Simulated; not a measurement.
# ScBr3 (model cell, started as ReO3 type): from the cell to its phonons

How does ScBr3 (model cell, started as ReO3 type) vibrate, and is this structure a minimum?

Program: an electronic-structure code. Level of theory: DFT PBE, scalar-relativistic, plane waves, PAW. Results are calculated unless marked as measured.

The structure was built from a prototype and need not be the compound's stable phase.

### 1. The structure

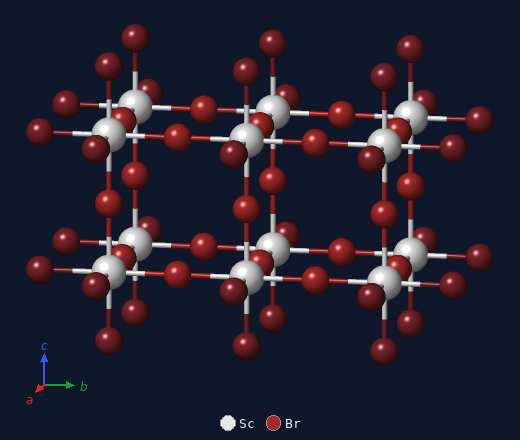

The starting structure, seen slightly off an axis (scandium white, bromine red). 1×2×1 cells are drawn. Some periodic images of atoms are drawn too.

Structure file:

```cif
data_structure
_symmetry_space_group_name_H-M 'Pm-3m'
_symmetry_Int_Tables_number 221
_cell_length_a 5.2477
_cell_length_b 5.2477
_cell_length_c 5.2477
_cell_angle_alpha 90.000
_cell_angle_beta 90.000
_cell_angle_gamma 90.000
_cell_volume 144.51
loop_
_atom_site_label
_atom_site_type_symbol
_atom_site_symmetry_multiplicity
_atom_site_Wyckoff_symbol
_atom_site_fract_x
_atom_site_fract_y
_atom_site_fract_z
_atom_site_occupancy
Sc1 Sc 1 a 0.00000 0.00000 0.00000 1
Br1 Br 3 d 0.50000 0.00000 0.00000 1
```

### 2. Relaxation

The cell and atoms are relaxed, since residual forces and stress would shift the frequencies.

input.yaml

```yaml
crystal:
  lattice:
    - [5.2477, 0.0, 0.0]
    - [0.0, 5.2477, 0.0]
    - [0.0, 0.0, 5.2477]
  atoms:
    - { symbol: Sc, position: [0.0, 0.0, 0.0] }
    - { symbol: Br, position: [0.5, 0.0, 0.0] }
    - { symbol: Br, position: [0.0, 0.5, 0.0] }
    - { symbol: Br, position: [0.0, 0.0, 0.5] }
kpoints:
  mp_grid: { grid: [6, 6, 6] }
hamiltonian:
  xc: pbe
scf:
  occupations: { method: gaussian, width: 0.02 }
output:
  forces: true
  stress: true
  eigenvalues: true
relax:
  adjacent_minimum: "off"
  f_tol: 0.005
  max_steps: 80
  cell: { stress_tol: 0.05 }
```

Started as:

```
$ dft run input.yaml --threads 4 --pin off --max-ram 7168MiB --backend cpu --events-out ev --progress --plain --runs-dir out
```

Numbers of over 12 decimals in the logs are rounded to 6 here.

The program printed:

```text
Engine: dft, aarch64-unknown-linux-gnu
Pseudopotentials: kind: paw
Pseudopotential: Sc, paw, valence charge 11, recommended cutoff 420 eV (normal), Sc.paw
Pseudopotential: Br, paw, valence charge 7, recommended cutoff 420 eV (normal), Br.paw
Functional definition: PBE
  parameter kappa = 0.804
  parameter beta = 0.066725
  exchange = pbe_x(kappa = kappa, mu = beta*pi^2/3)
  correlation = pbe_c(beta = beta)
Crystal: 4 atoms, lattice volume = 144.513 Å³
Basis set: ecut = 420 eV, 2801 PW (Γ), exchange–correlation on 72×72×72 points (8 copies of the dense FFT grid, shifted against one another)
Bands: 20, of which v1, the nominal top of the filled ones, is band 16 counted from 1 (15 counted from 0)
Symmetry: 48 space group operations
Space group: Pm-3m (ITA 221), of the structure as read, at distance tolerance 5.2e-5 Å
k-points: 20 of 216
Non-local potential: Sc, projectors of the file, l = 0: 3, l = 1: 2, l = 2: 3, l = 3: 1
Non-local potential: Br, projectors of the file, l = 0: 2, l = 1: 2, l = 2: 2
PAW form: soft (Blöchl's): semilocal exchange-correlation on the pseudo side does not see the compensation charge
PAW one-centre angular grid: Sc, 590 points (default); XC on 64 Gauss nodes
PAW one-centre angular grid: Br, 110 points (default); XC on 64 Gauss nodes
Initial density: superposition of atomic densities (neutral atoms: chi_scale 0, normalization atom), corrected by the library's trained network
Initial wavefunctions: pseudopotential atomic-orbital guess
Functional: x = pbe(κ = 0.804, μ = 0.219515), c = pbe(β = 0.066725)
SCF iter   1: F=—  HF=-10491.653792 eV  |F-HF|=—  |Δ(HF+E_count)|=         —  Δρ=1.40e-3  dr2=5.32e-3  ethr=1.77e-3  ⟨swp⟩=7.4  Hψ=2245  notcnv=0
preconditioner: auto → Resta (q_TF=auto, 2.122 Å⁻¹)  ε∞=4.9  [insulator: Δε(μ)=1.861 eV  Ē_g=7.646 eV  σ=0.020 eV  W_gap=1.00  n_scr=26 (ndim 8)  ℏωp=15.1 eV  f_vac=0.205  D(μ)=0.00/eV (n_scr^D=0)  ε∞_Penn≈4.9]
SCF iter   2: F=—  HF=-10491.653595 eV  |F-HF|=—  |Δ(HF+E_count)|=   1.97e-4  Δρ=4.23e-4  dr2=1.92e-4  ethr=1.66e-5  ⟨swp⟩=2.3  Hψ=827  notcnv=0
SCF iter   3: F=—  HF=-10491.653649 eV  |F-HF|=—  |Δ(HF+E_count)|=   5.41e-5  Δρ=2.03e-4  dr2=8.07e-5  ethr=6.01e-7  ⟨swp⟩=2.2  Hψ=810  notcnv=0
SCF iter   4: F=—  HF=-10491.653662 eV  |F-HF|=—  |Δ(HF+E_count)|=   1.30e-5  Δρ=4.94e-5  dr2=9.44e-6  ethr=2.52e-7  ⟨swp⟩=2.5  Hψ=684  notcnv=0
SCF iter   5: F=—  HF=-10491.653635 eV  |F-HF|=—  |Δ(HF+E_count)|=   2.76e-5  Δρ=1.78e-5  dr2=7.08e-7  ethr=2.95e-8  ⟨swp⟩=2.1  Hψ=540  notcnv=0
SCF iter   6: F=-10491.653632 eV  HF=-10491.653633 eV  |F-HF|=7.23e-8  |Δ(HF+E_count)|=   2.02e-6  Δρ=5.15e-6  dr2=3.03e-8  ethr=3.13e-10  ⟨swp⟩=6.0  Hψ=1864  notcnv=0
SCF 1 converged in 6 iterations: F = -10491.653632 eV  dr2 = 3.03e-8
  greatest PAW one-centre occupation: 0.998 electrons in one spin orbital (limit 2), on the Sc atom at site 0 (counted from 0), in its partial waves of l = 0
relax step   1: F+E_penalty+E_count = -10491.65363249 eV  Δ(F+E_penalty+E_count) = +0.000e0 eV  max|allowed force component| = 3.155e-29 eV/Å  Δτ_max = 0.0000 Å  P = +1.115 GPa  Ω = 144.513 Å³  (6 SCF iters, dr2 threshold 1.00e-7 eV, accepted)
Crystal: 4 atoms, lattice volume = 150.274 Å³
Basis set: ecut = 420 eV, 2945 PW (Γ), exchange–correlation on 72×72×72 points (8 copies of the dense FFT grid, shifted against one another)
Initial density: handed on by an earlier stage of this run
Initial wavefunctions: those handed on with the density
iter 1 solved again at ethr=1.04e-4 eV; its pass at ethr=3.10e-3 eV (dr2=3.31e-2 eV) is discarded
SCF iter   1: F=—  HF=-10491.676681 eV  |F-HF|=—  |Δ(HF+E_count)|=         —  Δρ=2.67e-3  dr2=3.23e-2  ethr=1.04e-4  ⟨swp⟩=1.2  Hψ=2532  notcnv=0
preconditioner: auto → Resta (q_TF=auto, 2.108 Å⁻¹)  ε∞=4.8  [insulator: Δε(μ)=2.066 eV  Ē_g=7.648 eV  σ=0.020 eV  W_gap=1.00  n_scr=26 (ndim 8)  ℏωp=14.8 eV  f_vac=0.217  D(μ)=0.00/eV (n_scr^D=0)  ε∞_Penn≈4.8]
SCF iter   2: F=—  HF=-10491.669040 eV  |F-HF|=—  |Δ(HF+E_count)|=   7.64e-3  Δρ=1.03e-3  dr2=2.82e-3  ethr=1.01e-4  ⟨swp⟩=2.4  Hψ=661  notcnv=0
SCF iter   3: F=—  HF=-10491.668234 eV  |F-HF|=—  |Δ(HF+E_count)|=   8.07e-4  Δρ=4.48e-4  dr2=1.08e-3  ethr=8.82e-6  ⟨swp⟩=3.0  Hψ=762  notcnv=0
SCF iter   4: F=—  HF=-10491.667808 eV  |F-HF|=—  |Δ(HF+E_count)|=   4.26e-4  Δρ=1.21e-4  dr2=5.90e-5  ethr=3.37e-6  ⟨swp⟩=2.2  Hψ=720  notcnv=0
SCF iter   5: F=—  HF=-10491.667951 eV  |F-HF|=—  |Δ(HF+E_count)|=   1.43e-4  Δρ=3.91e-5  dr2=3.99e-6  ethr=1.84e-7  ⟨swp⟩=2.6  Hψ=652  notcnv=0
SCF iter   6: F=-10491.667942 eV  HF=-10491.667943 eV  |F-HF|=1.14e-6  |Δ(HF+E_count)|=   7.81e-6  Δρ=9.26e-6  dr2=2.37e-7  ethr=1.25e-9  ⟨swp⟩=3.5  Hψ=1740  notcnv=0
SCF 2 converged in 6 iterations: F = -10491.667942 eV  dr2 = 2.37e-7
relax step   2: F+E_penalty+E_count = -10491.66794222 eV  Δ(F+E_penalty+E_count) = -1.431e-2 eV  max|allowed force component| = 9.947e-31 eV/Å  Δτ_max = 0.0000 Å  P = -0.250 GPa  Ω = 150.274 Å³  energy of the carried Pulay correction = -3.873e-4 eV  (6 SCF iters, dr2 threshold 4.00e-7 eV, accepted)
Crystal: 4 atoms, lattice volume = 149.186 Å³
iter 1 solved again at ethr=3.38e-6 eV; its pass at ethr=3.10e-3 eV (dr2=1.08e-3 eV) is discarded
SCF iter   1: F=—  HF=-10491.669053 eV  |F-HF|=—  |Δ(HF+E_count)|=         —  Δρ=5.06e-4  dr2=1.13e-3  ethr=3.38e-6  ⟨swp⟩=2.4  Hψ=2509  notcnv=0
preconditioner: auto → Resta (q_TF=auto, 2.111 Å⁻¹)  ε∞=4.9  [insulator: Δε(μ)=1.873 eV  Ē_g=7.513 eV  σ=0.020 eV  W_gap=1.00  n_scr=26 (ndim 8)  ℏωp=14.9 eV  f_vac=0.213  D(μ)=0.00/eV (n_scr^D=0)  ε∞_Penn≈4.9]
SCF iter   2: F=—  HF=-10491.668797 eV  |F-HF|=—  |Δ(HF+E_count)|=   2.56e-4  Δρ=1.95e-4  dr2=9.20e-5  ethr=3.38e-6  ⟨swp⟩=2.0  Hψ=656  notcnv=0
SCF iter   3: F=—  HF=-10491.668928 eV  |F-HF|=—  |Δ(HF+E_count)|=   1.31e-4  Δρ=8.70e-5  dr2=3.69e-5  ethr=2.88e-7  ⟨swp⟩=2.3  Hψ=703  notcnv=0
SCF iter   4: F=—  HF=-10491.668915 eV  |F-HF|=—  |Δ(HF+E_count)|=   1.32e-5  Δρ=2.18e-5  dr2=1.88e-6  ethr=1.15e-7  ⟨swp⟩=2.0  Hψ=632  notcnv=0
SCF iter   5: F=-10491.668914 eV  HF=-10491.668914 eV  |F-HF|=3.11e-7  |Δ(HF+E_count)|=   6.72e-7  Δρ=5.90e-6  dr2=1.16e-7  ethr=4.87e-10  ⟨swp⟩=3.9  Hψ=1757  notcnv=0
SCF 3 converged in 5 iterations: F = -10491.668914 eV  dr2 = 1.16e-7
relax step   3: F+E_penalty+E_count = -10491.66891376 eV  Δ(F+E_penalty+E_count) = -9.715e-4 eV  max|allowed force component| = 1.324e-30 eV/Å  Δτ_max = 0.0000 Å  P = -0.014 GPa  Ω = 149.186 Å³  energy of the carried Pulay correction = -3.153e-4 eV  (5 SCF iters, dr2 threshold 1.56e-7 eV, accepted)
Initial wavefunctions: pseudopotential atomic-orbital guess (no wavefunctions were taken with the density)
iter 1 solved again at ethr=1.48e-7 eV; its pass at ethr=3.10e-3 eV (dr2=4.75e-5 eV) is discarded
SCF iter   1: F=—  HF=-10491.669044 eV  |F-HF|=—  |Δ(HF+E_count)|=         —  Δρ=2.46e-5  dr2=2.33e-7  ethr=1.48e-7  ⟨swp⟩=4.1  Hψ=3557  notcnv=0
preconditioner: auto → Resta (q_TF=auto, 2.111 Å⁻¹)  ε∞=4.9  [insulator: Δε(μ)=1.904 eV  Ē_g=7.539 eV  σ=0.020 eV  W_gap=1.00  n_scr=26 (ndim 8)  ℏωp=14.9 eV  f_vac=0.214  D(μ)=0.00/eV (n_scr^D=0)  ε∞_Penn≈4.9]
SCF iter   2: F=—  HF=-10491.669205 eV  |F-HF|=—  |Δ(HF+E_count)|=   1.61e-4  Δρ=1.40e-5  dr2=1.03e-7  ethr=7.27e-10  ⟨swp⟩=2.6  Hψ=747  notcnv=0
SCF iter   3: F=—  HF=-10491.669206 eV  |F-HF|=—  |Δ(HF+E_count)|=   3.45e-7  Δρ=3.91e-6  dr2=4.24e-8  ethr=3.21e-10  ⟨swp⟩=2.8  Hψ=769  notcnv=0
SCF iter   4: F=—  HF=-10491.669206 eV  |F-HF|=—  |Δ(HF+E_count)|=   3.60e-8  Δρ=1.79e-6  dr2=5.01e-9  ethr=1.33e-10  ⟨swp⟩=2.4  Hψ=600  notcnv=0
SCF iter   5: F=—  HF=-10491.669206 eV  |F-HF|=—  |Δ(HF+E_count)|=   7.46e-9  Δρ=1.03e-6  dr2=1.47e-9  ethr=1.57e-11  ⟨swp⟩=2.3  Hψ=541  notcnv=0
SCF iter   6: F=-10491.669206 eV  HF=-10491.669206 eV  |F-HF|=1.82e-12  |Δ(HF+E_count)|=   1.03e-9  Δρ=6.24e-8  dr2=3.72e-12  ethr=1.00e-12  ⟨swp⟩=4.0  Hψ=1845  notcnv=0
SCF 4 converged in 6 iterations: F = -10491.669206 eV  dr2 = 3.72e-12
relax step   4: F+E_penalty+E_count = -10491.66920561 eV  Δ(F+E_penalty+E_count) = -2.918e-4 eV  max|allowed force component| = 1.617e-30 eV/Å  Δτ_max = 0.0000 Å  P = -0.016 GPa  Ω = 149.186 Å³  stress off target by 1.59e-2 GPa  SCF on the basis re-selected at this cell (its energy is not comparable with the rows above)  (6 SCF iters)
basis re-selected at this cell: Δ(F+E_penalty+E_count) = -2.918e-4 eV, ΔP = -0.002 GPa vs the last step (what re-selecting the basis moved, of the pressure what is left beyond the Pulay correction that the steps carried, after the strain that the cell walked since its last selection, with what the two solves' SCF thresholds leave and, on support functions, any second-order correction that the steps lacked; it is no m [...]
SCF converged after 6 iterations
Free energy (F): -10491.669206 eV
Harris-Foulkes:  -10491.669206 eV  (|F-HF|=1.82e-12)
Internal energy: -10491.669206 eV  (E = F + TS)
E sigma→0 (E₀):  -10491.669206 eV
Fermi energy:    2.011703 eV
--- Per-component energies (eV) ---
  E_band       = -347.717141
  E_kinetic    = 660.527554
  E_local      = -2341.270844  (includes V_loc(G=0)·N_el)
  E_nonlocal   = 290.452836
  E_hartree    = 815.858477
  E_xc         = -898.342203
  E_vxc        = -440.348012  (∫ρ·V_xc dr)
  E_paw        = -7693.986371  (= ΣΔE_a)
  E_vpaw       = -148.795622  (= ΣTr[D̂ρ^β])
  E_aug_tail   = 0.000009  (compensation charges beyond the density's cutoff)
  E_ewald      = -1324.908664
  E_smearing   = -0.000000  (= −TS)
  E_closure    = 0.000000  (closes the sum)
  Σ components = -10491.669206   (vs F -10491.669206, Δ=0.00e0)
--- Forces (eV/Å), atoms counted from 1 ---
  atom   1  Sc     0.00000000    -0.00000000    -0.00000000
  atom   2  Br     0.00000000     0.00000000     0.00000000
  atom   3  Br     0.00000000    -0.00000000    -0.00000000
  atom   4  Br     0.00000000     0.00000000    -0.00000000
  max |Σ_I F_I| component: 2.05e-30 eV/Å
--- Stress (GPa, compression-positive) ---
       -0.015856       0.000000       0.000000
        0.000000      -0.015856       0.000000
        0.000000       0.000000      -0.015856
  P = ⅓ Tr σ = -0.0159 GPa (-0.159 kbar)
--- Band table (eV; the first three rows and the last of 20) ---
  k-point 0: bands = [... 12 lower, 0.2816, 0.4981, 0.4981, 0.4981, 2.9636, 2.9636, 2.9636, 3.6633]
  k-point 1: bands = [... 12 lower, 0.1544, 0.2426, 0.4393, 0.4393, 2.9680, 3.2277, 3.2277, 3.6640]
  k-point 2: bands = [... 12 lower, -0.2195, 0.1668, 0.4203, 0.4203, 2.9770, 3.6652, 3.7039, 3.7039]
  k-point 19: bands = [... 12 lower, -1.4258, 1.0599, 1.0599, 1.0599, 4.2810, 4.2810, 4.2810, 6.5069]
--- Relaxed structure (3 steps of the walk, 3 accepted, 1 SCFs on fresh bases) ---
  F+E_penalty+E_count = -10491.66920561 eV   max|allowed force component| = 1.617e-30 eV/Å   (the final SCF, on the basis selected at the relaxed cell)
  cell:  # Å, volume = 149.1858 Å³
    - [5.303661, 0, 0]
    - [0, 5.303661, 0.0]
    - [0, 0.0, 5.303661]
  atoms:
    - { symbol: Sc, position: [0, 0, 0] }
    - { symbol: Br, position: [0.5, 0, 0] }
    - { symbol: Br, position: [0, 0.5, 0] }
    - { symbol: Br, position: [0, 0, 0.5] }
```

The job ended after 3.8 s (4 threads of Arm Neoverse V2, shared host; peak memory 0.44 GiB).

The steps of the relaxation:

| step | energy less that of the first step (eV) | largest force component (eV/Å) | pressure (GPa) | volume (Å³) |
| --- | --- | --- | --- | --- |
| 1 | 0.0000 | 0.0000 | 1.12 | 144.51 |
| 2 | -0.0143 | 0.0000 | -0.25 | 150.27 |
| 3 | -0.0153 | 0.0000 | -0.01 | 149.19 |
| 4* | -0.0156 | 0.0000 | -0.02 | 149.19 |

Relaxation steps marked * repeat the geometry before them on a plane-wave basis chosen anew for their cell, so energy and pressure can jump there.

Forces are held to the 48 operations that the run works with; a distortion that breaks them can't arise in this run.

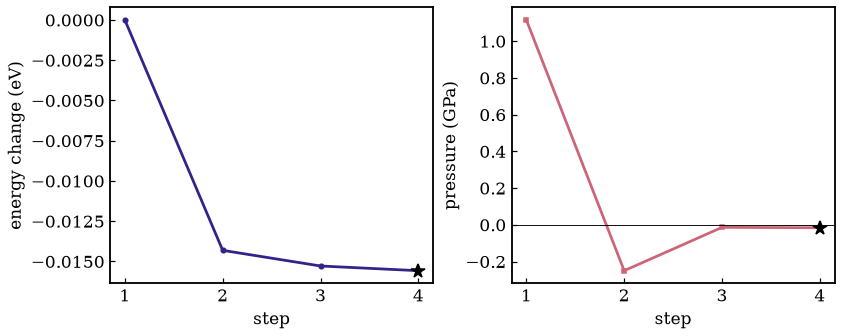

Energy and pressure along the relaxation. Stars mark steps on a basis chosen anew.

| conventional cell, symmetrised | before | after | change |
| --- | --- | --- | --- |
| a (Å) | 5.248 | 5.304 | +1.1 % |
| b (Å) | 5.248 | 5.304 | +1.1 % |
| c (Å) | 5.248 | 5.304 | +1.1 % |
| volume (Å³/atom) | 36.13 | 37.30 | +3.2 % |

The relaxed structure:

```cif
data_structure
_symmetry_space_group_name_H-M 'P 1'
_symmetry_Int_Tables_number 1
_cell_length_a 5.3037
_cell_length_b 5.3037
_cell_length_c 5.3037
_cell_angle_alpha 90.000
_cell_angle_beta 90.000
_cell_angle_gamma 90.000
_cell_volume 149.19
loop_
_atom_site_label
_atom_site_type_symbol
_atom_site_fract_x
_atom_site_fract_y
_atom_site_fract_z
_atom_site_occupancy
Sc1 Sc 0.00000 0.00000 0.00000 1
Br2 Br 0.50000 0.00000 0.00000 1
Br3 Br 0.00000 0.50000 0.00000 1
Br4 Br 0.00000 0.00000 0.50000 1
```

Numbers from this step:

| Quantity | Value |
| --- | --- |
| pressure | -0.01586 GPa |
| gap on the k-mesh | 1.904 eV |
| volume per atom | 37.30 Å³ |
| direct gap on mesh | 2.465 eV |

In this step the volume went from 36.13 to 37.30 Å³/atom.

### 3. Relaxing to small forces for the phonons

Phonons need a cell at rest on their own settings, so the relaxation is repeated with tight tolerances on forces and stress on the k mesh and occupations of the first response run.

input.yaml, the sections that differ from step 2:

```yaml
crystal:
  lattice:
    - [5.303661453, 0.0, 0.0]
    - [0.0, 5.303661453, 0.0]
    - [0.0, 0.0, 5.303661453]
  atoms:
    - { symbol: Sc, position: [0.0, 0.0, 0.0] }
    - { symbol: Br, position: [0.5, 0.0, 0.0] }
    - { symbol: Br, position: [0.0, 0.5, 0.0] }
    - { symbol: Br, position: [0.0, 0.0, 0.5] }
scf:
  occupations: { method: fixed }
relax:
  adjacent_minimum: "off"
  f_tol: 0.001
  max_steps: 60
  cell: { stress_tol: 0.01 }
# kpoints, hamiltonian, output: as in step 2
```

The program printed:

```text
[...]
Crystal: 4 atoms, lattice volume = 149.186 Å³
Basis set: ecut = 420 eV, 2945 PW (Γ), exchange–correlation on 72×72×72 points (8 copies of the dense FFT grid, shifted against one another)
Bands: 20, of which v1, the nominal top of the filled ones, is band 16 counted from 1 (15 counted from 0)
Symmetry: 48 space group operations
[...]
k-points: 20 of 216
[...]
k-point 19: bands = [... 12 lower, -1.4233, 1.0647, 1.0647, 1.0647, 4.2879, 4.2879, 4.2879, 6.5159]
--- Relaxed structure (2 steps of the walk, 2 accepted, 1 SCFs on fresh bases) ---
[...]
cell:  # Å, volume = 149.1019 Å³
    - [5.302668, 0, 0]
    - [0, 5.302668, 0]
    - [0, 0, 5.302668]
  atoms:
    - { symbol: Sc, position: [0, 0, 0] }
    - { symbol: Br, position: [0.5, 0, 0] }
    - { symbol: Br, position: [0, 0.5, 0] }
    - { symbol: Br, position: [0, 0, 0.5] }
[key lines of the parts left out:]
SCF converged after 10 iterations
Free energy (F): -10491.669212 eV
Fermi energy:    1.064710 eV
P = ⅓ Tr σ = 0.0028 GPa (0.028 kbar)
```

Wall time 3 s (4 threads); peak memory 0.44 GiB.

Little changed from the start: no atom moved by 0.005 Å and no cell edge by 0.1 %.

This step gave:

```
pressure           : 0.002769 GPa
volume per atom    : 37.28 Å³
direct gap on mesh : 2.466 eV
```

The forces vanish by symmetry and the pressure is 0.003 GPa, within the tolerances set. The cell now holds 37.28 Å³/atom.

(Part 1 of 3 ends here.)

[Logs are printed without paths, hosts, clocks, repeated set-up lines and the standing remarks that a program may print on its own settings, such as how far it seeks lower states.]

[Hosts, paths, dates, database ids (printed as entryN), source tags and the programs' standing remarks are cut or masked in the printed files.]
